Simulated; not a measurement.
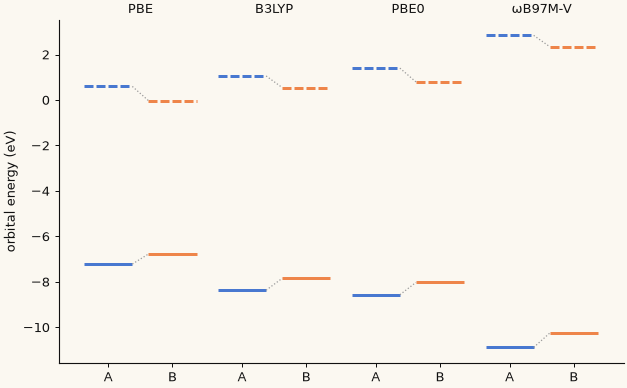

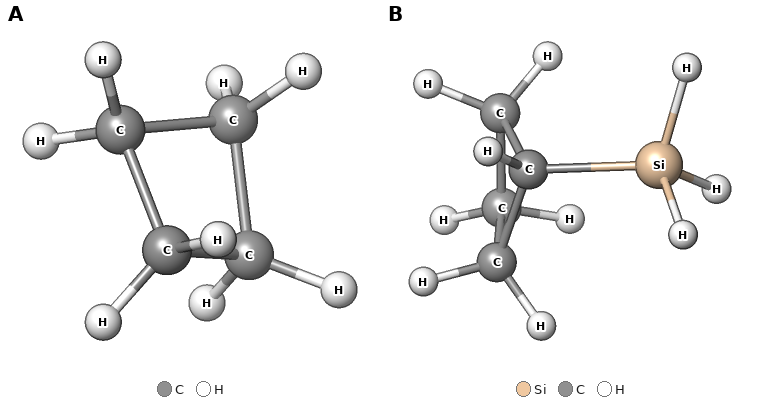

One change: A, C₄H₈ (SMILES C1CCC1), becomes B, C₄H₁₀Si (SMILES [SiH3]C1CCC1). H on C is replaced by SiH₃. HOMO (solid) and LUMO (dashed) computed in def2-TZVPP at PBE0-D4/def2-TZVP geometries, both minima by their frequencies, gas phase. Empty levels above zero depend strongly on the basis.

What does the change do to HOMO and LUMO?

PBE: the HOMO rises by 0.44 eV, the LUMO falls by 0.62 eV, and the separation goes from 7.81 to 6.75 eV. B3LYP: the HOMO rises by 0.52 eV, the LUMO falls by 0.51 eV, and the separation goes from 9.43 to 8.39 eV. PBE0: the HOMO rises by 0.54 eV, the LUMO falls by 0.61 eV, and the separation goes from 9.97 to 8.82 eV. ωB97M-V: the HOMO rises by 0.63 eV, the LUMO falls by 0.50 eV, and the separation goes from 13.73 to 12.60 eV.

Do the functionals agree on the effect?

They agree on the direction for both levels; the HOMO shift lies between 0.44 and 0.63 eV and the LUMO shift between −0.62 and −0.50 eV, while the separations themselves differ by up to 5.9 eV between functionals.

Note: one conformer of each flexible molecule.
